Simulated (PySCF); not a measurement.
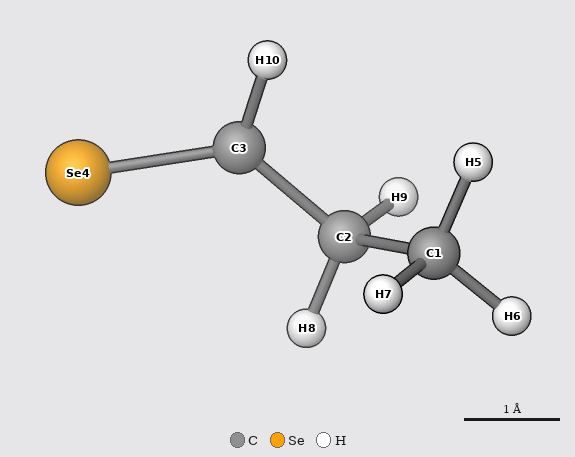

Starting structure of C3H6Se. Style: ball-and-stick. Shown from a free direction.

The start comes from GFN2-xTB.

Level of theory: PBE0-D3(BJ)/def2-SVP geometry optimisation, gas phase in PySCF 2.14.0, density-fitted response routines.

```xyz
10

C    -1.0713    0.5495    0.0566
C    -0.0251   -0.4997   -0.3191
C     1.2881   -0.2119    0.3037
Se    2.8400   -0.2648   -0.5087
H    -1.1895    0.6050    1.1365
H    -2.0316    0.2947   -0.3841
H    -0.7721    1.5290   -0.3085
H     0.0788   -0.5685   -1.4034
H    -0.3627   -1.4774    0.0459
H     1.2543    0.0488    1.3585
```

Predict the outcome.

Answer. H10 moves most after the best rigid fit: 0.15 Å. Largest moves by element: H 0.15 Å, Se 0.14 Å, C 0.03 Å. Some distances before and after: C1–H5 1.088 → 1.101 Å, C2–H9 1.097 → 1.108 Å, C2–C3 1.482 → 1.488 Å. The energy falls by 0.028 eV in 4 geometry steps. Largest force component: 0.54 eV/Å at the start, 0.007 eV/Å at the end.

Final geometry:

```xyz
10

C    -1.0651    0.5623    0.0410
C    -0.0325   -0.5091   -0.3067
C     1.2972   -0.2400    0.3044
Se    2.8319   -0.1268   -0.5344
H    -1.1991    0.6575    1.1298
H    -2.0426    0.3138   -0.3976
H    -0.7577    1.5445   -0.3483
H     0.0744   -0.6225   -1.3958
H    -0.3809   -1.4834    0.0886
H     1.2832   -0.0915    1.3963
```

The end point in the same view:

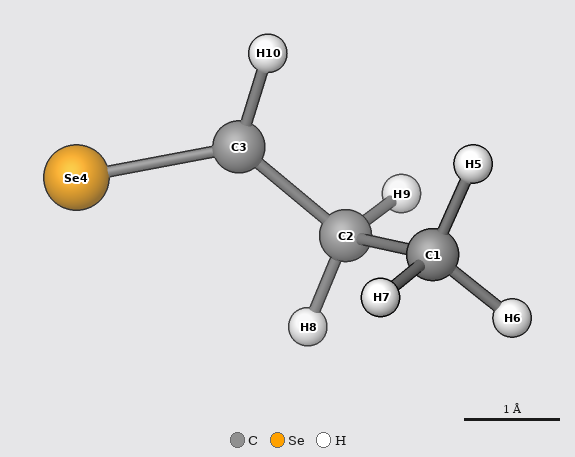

The PBE0-D3(BJ)/def2-SVP geometry optimisation behind this (10 atoms in its input) took 29 s of wall time on one thread (processor not recorded).
